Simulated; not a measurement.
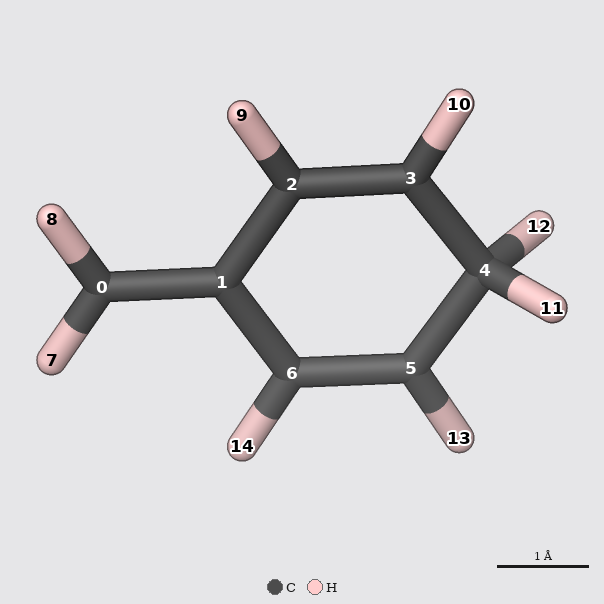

The picture shows the input geometry. Atoms are numbered from 0, in the order of the input.

The calculation was set up as follows.

```yaml
crystal:
  periodic: [false, false, false]
  atoms:
    - {symbol: C, position_ang: [-1.011136, -0.636985, 2.124896]}
    - {symbol: C, position_ang: [-0.454873, -0.286587, 0.955857]}
    - {symbol: C, position_ang: [0.899521, -0.684210, 0.595261]}
    - {symbol: C, position_ang: [1.459891, -0.340201, -0.564320]}
    - {symbol: C, position_ang: [0.758006, 0.477640, -1.592716]}
    - {symbol: C, position_ang: [-0.623365, 0.867149, -1.193709]}
    - {symbol: C, position_ang: [-1.168788, 0.514460, -0.029617]}
    - {symbol: H, position_ang: [-2.019748, -0.334727, 2.381325]}
    - {symbol: H, position_ang: [-0.469428, -1.233372, 2.849663]}
    - {symbol: H, position_ang: [1.452908, -1.282021, 1.312831]}
    - {symbol: H, position_ang: [2.472646, -0.659820, -0.789867]}
    - {symbol: H, position_ang: [0.730150, -0.068279, -2.547775]}
    - {symbol: H, position_ang: [1.348416, 1.378198, -1.819394]}
    - {symbol: H, position_ang: [-1.193971, 1.465160, -1.897621]}
    - {symbol: H, position_ang: [-2.180238, 0.823584, 0.215197]}
basis:
  gaussian: {orbitals: def2-SVP}
hamiltonian: {xc: {name: revPBE}, dispersion: d3bjatm}
md: {timestep: 0.5 fs, n_steps: 50, ensemble: nve, temperature: 300, initial_velocities: maxwell_boltzmann, seed: 678}
```

Command:

```sh
dft run in.yaml --threads 2 --pin off --events-out ev --progress --plain --max-ram 32768MiB --backend cpu
```

Output (its end):

```
mean field -7380.73089789 eV, -271.2368576583 hartree, gradient 7.2e-6 eV, S^2 0.000000; 1 other end points of the search recorded, 0 dependent functions left out
the calculation of the forces begins
reference -7380.73094111 eV, -271.2368592467 hartree; 25, 25 occupied and 113, 113 virtual orbitals, 1570 factors
md step    50: t =    25.00 fs  T =   169.0 K  F+E_penalty+E_count = -7381.69859999 eV  E_kin = 0.283933 eV  conserved = -7381.41466736 eV  (56 SCF iters)
Total energy: -7381.69864322 eV, -271.2724216432 hartree
Atom 0 at    -1.045215    -0.643988     2.174349 Å, force    -0.950866     0.148299     0.117639 eV/Å
Atom 1 at    -0.467244    -0.332561     0.979791 Å, force     0.703559     0.280554    -1.249678 eV/Å
Atom 2 at     0.926633    -0.721189     0.569915 Å, force    -0.790552     0.185929     0.899223 eV/Å
Atom 3 at     1.541389    -0.303430    -0.560123 Å, force     0.463966     0.031885    -0.644855 eV/Å
Atom 4 at     0.750223     0.466399    -1.626235 Å, force    -0.367227    -0.825278    -0.101785 eV/Å
Atom 5 at    -0.656773     0.891228    -1.223955 Å, force     0.985494    -0.219916     0.713737 eV/Å
Atom 6 at    -1.174213     0.527748    -0.024295 Å, force    -1.190103     0.796859     0.908724 eV/Å
Atom 7 at    -2.064437    -0.194755     2.320695 Å, force     0.527608    -0.451576     0.223105 eV/Å
Atom 8 at    -0.661651    -1.321536     2.974861 Å, force     0.119672     0.425863    -0.522952 eV/Å
Atom 9 at     1.465680    -1.285866     1.337544 Å, force     0.297454    -0.197179     0.054715 eV/Å
Atom 10 at     2.655439    -0.565085    -0.729810 Å, force    -1.561170     0.393070     0.028881 eV/Å
Atom 11 at     0.625535    -0.188739    -2.532745 Å, force     0.284408     0.081143     0.089030 eV/Å
Atom 12 at     1.292962     1.342044    -2.000747 Å, force     0.400630     0.402238    -0.130623 eV/Å
Atom 13 at    -1.185645     1.602445    -1.875990 Å, force    -0.060424    -0.111678    -0.091063 eV/Å
Atom 14 at    -2.172368     1.022635     0.284491 Å, force     1.137550    -0.940213    -0.294099 eV/Å
Dipole moment:     0.094866     0.068388    -0.155806 e Å
```

The run converged.

The calculation behind this (15 atoms in its input) needed 1.9 min (wall time) on 2 threads of AMD EPYC 7R13. The host was shared, so the time is rough. The program was a development build.
